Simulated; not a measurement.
C2H7CuSi (SMILES C[Si+](C)[CuH-])

Input

```
crystal:
  periodic: [false, false, false]
  atoms:
    - {symbol: C, position_ang: [-0.159885, 1.814156, -1.694431]}
    - {symbol: C, position_ang: [1.394592, 0.816427, 0.626389]}
    - {symbol: Cu, position_ang: [-0.964707, 3.497698, 1.483328]}
    - {symbol: Si, position_ang: [0.255124, 2.231569, 0.102634]}
    - {symbol: H, position_ang: [-0.885516, 2.510561, -2.138919]}
    - {symbol: H, position_ang: [-0.562369, 0.787409, -1.766893]}
    - {symbol: H, position_ang: [0.763202, 1.831694, -2.302764]}
    - {symbol: H, position_ang: [1.881840, 0.996629, 1.595869]}
    - {symbol: H, position_ang: [2.162247, 0.596062, -0.135113]}
    - {symbol: H, position_ang: [0.775852, -0.096363, 0.725876]}
    - {symbol: H, position_ang: [-2.139402, 3.805946, 2.428713]}
basis:
  gaussian:
    orbitals: def2-TZVPD
hamiltonian:
  xc: pbe0
output: {forces: true, orbitals: {seedname: orbitals}}
```

Launched as:

```sh
dft run input.yaml --threads 2 --pin off --max-ram 4350MiB --events-out events.jsonl --progress --plain --runs-dir runs
```

Geometry: B3LYP-D3(BJ)/def2-SVP.

All numbers below come from an electronic-structure code, isolated molecule in a Gaussian basis; Kohn-Sham density functional theory, functional PBE0.

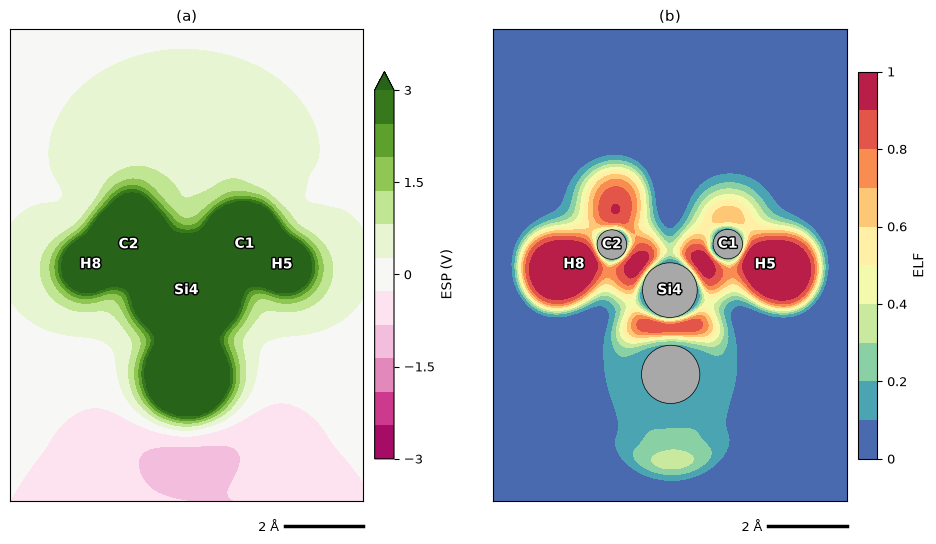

Figure 1. (a) molecular electrostatic potential; (b) ELF on the plane of atoms Si4, C1 and H5. Grey discs cover the atomic cores in the ELF map.

Question: Read the bonding off the picture.

Answer:
- The plane passes through C, Si and H nuclei.
- C–Si (1.89 Å): the ELF peaks at about 0.95 between the atoms; localised, covalent bonding.
- C–H (1.10 Å): the ELF climbs to about 1 towards the hydrogen, as it does in any bond to H; a covalent bond by its length.
- In this plane, outside the dense part of the molecule, the potential is most negative (−1.1 V) near H11, which lies off the plane.

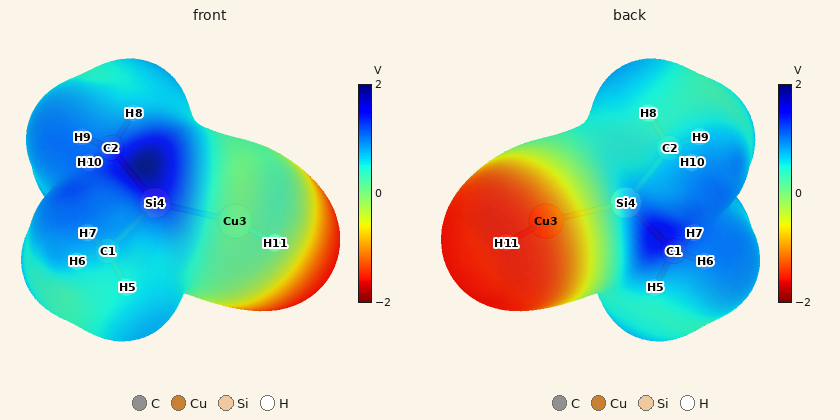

Figure 2. The molecular electrostatic potential painted on the density surface at 0.001 e/bohr³, seen from the front and from behind; the colour scale runs from red (negative) to blue (positive).

Question: Where is the surface potential most negative and most positive?

Answer: The most negative region (about −1.6 V) lies over H11, the most positive (about +1.8 V) over Si4.

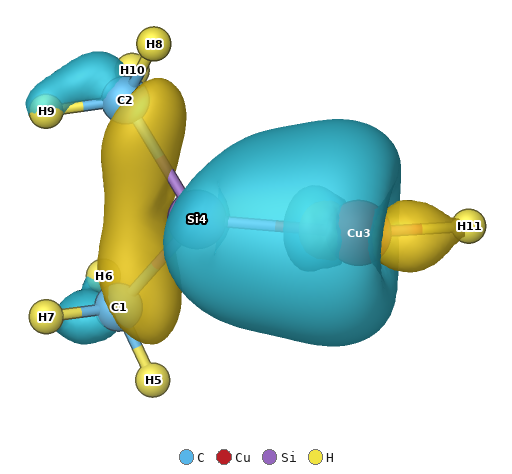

Figure 3. The HOMO−1 at ±0.1 Å⁻³ᐟ² (yellow and cyan are the two phases), seen at a tilt.

Question: Describe this orbital and give its energy.

Answer: It lies mainly on Cu3 (about 60 %) and Si4 (about 25 %). Its energy is −7.10 eV.

Timing: the run behind this (11 atoms in its input) took 5.4 s of wall time on 2 threads of Intel Xeon 6975P-C (Granite Rapids). The host was shared with other jobs. The program was a development build.
